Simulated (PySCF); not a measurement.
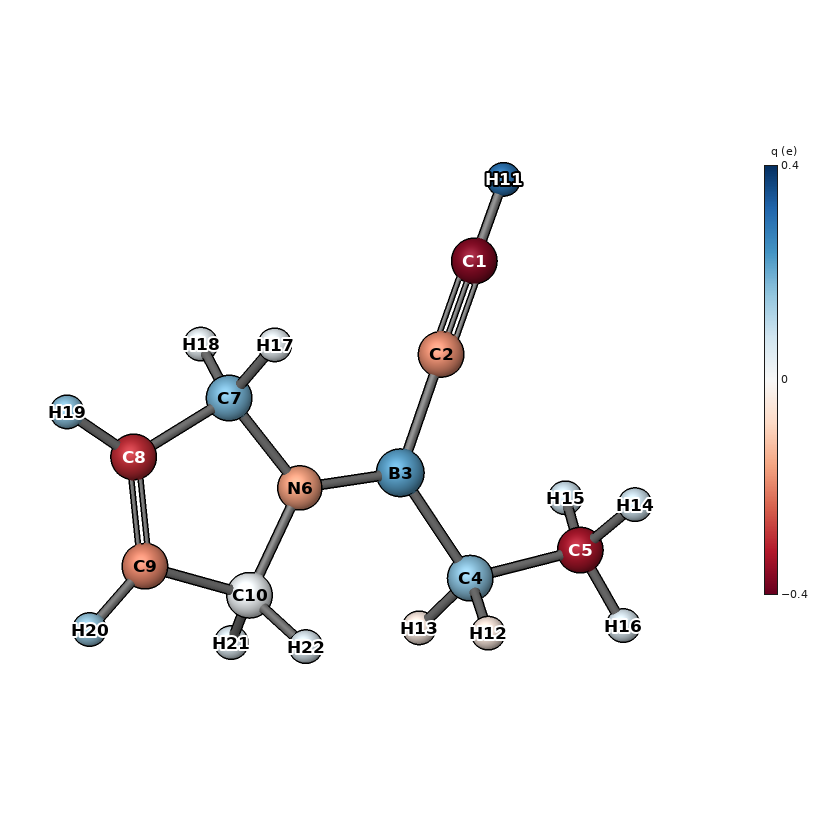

Atoms are coloured by their ESP-fitted charges. Computed geometry: GFN2-xTB optimisation. No frequency run is at hand to confirm it as a minimum. Method: PBE0/pcSseg-1, gas phase (PySCF 2.14.0).

List the ESP-fitted charges.

```
atom  value (e)
  C1      −0.36
  C2      −0.18
  B3       0.22
  C4       0.17
  C5      −0.33
  N6      −0.17
  C7       0.19
  C8      −0.30
  C9      −0.20
 C10       0.02
 H11       0.30
 H12      −0.04
 H13      −0.04
 H14       0.08
 H15       0.08
 H16       0.06
 H17       0.03
 H18       0.03
 H19       0.17
 H20       0.16
 H21       0.06
 H22       0.06
```

The geometry is semi-empirical. Around B such bond lengths and angles can be off by a tenth of an ångström or more and by several degrees, and values that hang on the shape move with them.

The PBE0/pcSseg-1 NMR shielding run behind this (22 atoms in its input) took 56 s on one thread of Arm Neoverse V1, with a peak memory of 1 GiB. The host was shared, so the time is rough.
